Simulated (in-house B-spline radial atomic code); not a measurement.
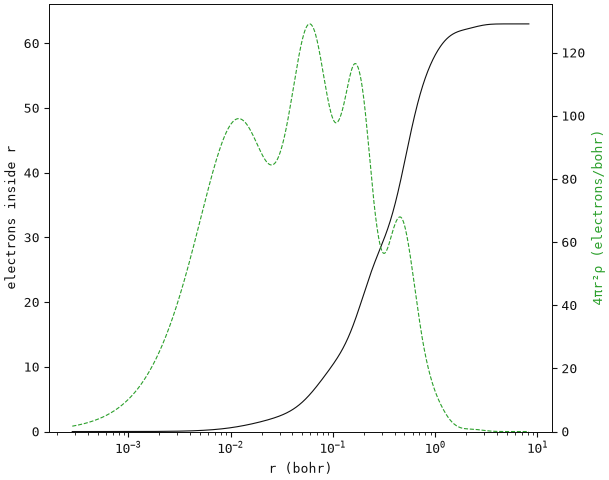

Lu⁸⁺ (Z = 71, 63 electrons); electrons: [Kr] 4d10 4f13 5s2 5p1 6p1 (high spin). The calculation used an in-house B-spline radial code at this level: scalar-relativistic (spin-free one-electron X2C) r2SCAN, spin-polarised, spherical fractional occupations, Fermi nucleus, basis-set limit. Radial functions and radii carry no picture-change correction.

The plot shows the number of electrons inside radius r (solid) and the radial density 4πr²ρ (dashed).

Read the plot.

The count levels off at 63 electrons. Half of them lie within 0.346 bohr, 90 % within 0.900 bohr and 99 % within 2.23 bohr. The radial density has minima at 0.025, 0.11 and 0.32 bohr, where the count stands at 2.0, 11.1 and 29.8; these part the shells that the density resolves.

Timing: the calculation behind this took 0.33 s of wall time on one thread (processor not recorded).
